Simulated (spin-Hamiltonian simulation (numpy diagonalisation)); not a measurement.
# Powder EPR of low-spin Co²⁺ at 9.8 GHz

The curve is the simulated first-derivative EPR signal of low-spin Co²⁺ in a powder at 9.8 GHz. The parameters are chosen ones, not those of a real sample.

```
                    parameter                   value
              electron spin S                     1/2
              g along x, y, z  2.5155, 2.5552, 2.0111
  A(⁵⁹Co) along x, y, z (MHz)         22.0, 22.0, 255
                     isotopes                 natural
    microwave frequency (GHz)                     9.8
line width, peak to peak (mT)                       3
```

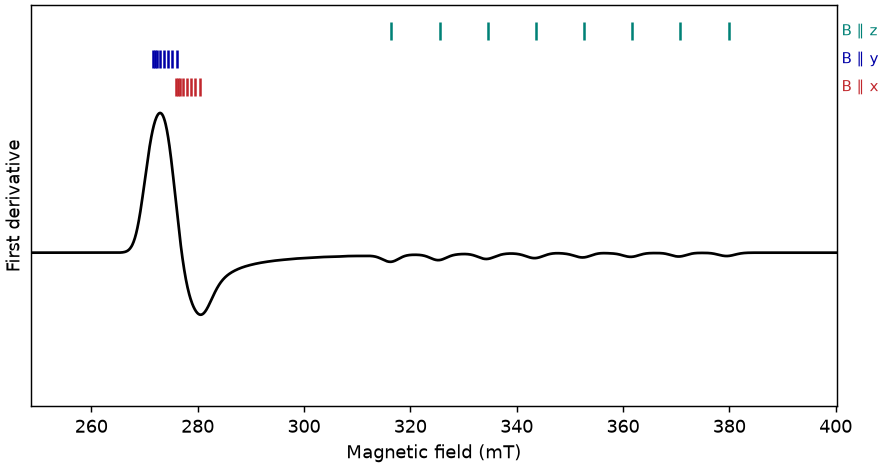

The marks above the curve show where single crystallites absorb with the field along the named axis, the nucleus included. The ⁵⁹Co nucleus (spin 7/2) splits the signal into eight. The widest comb belongs to crystallites whose z axis lies along the field: 316.5 to 379.9 mT in steps of 9.06 mT, which is |A| = 255 MHz at g = 2.011.
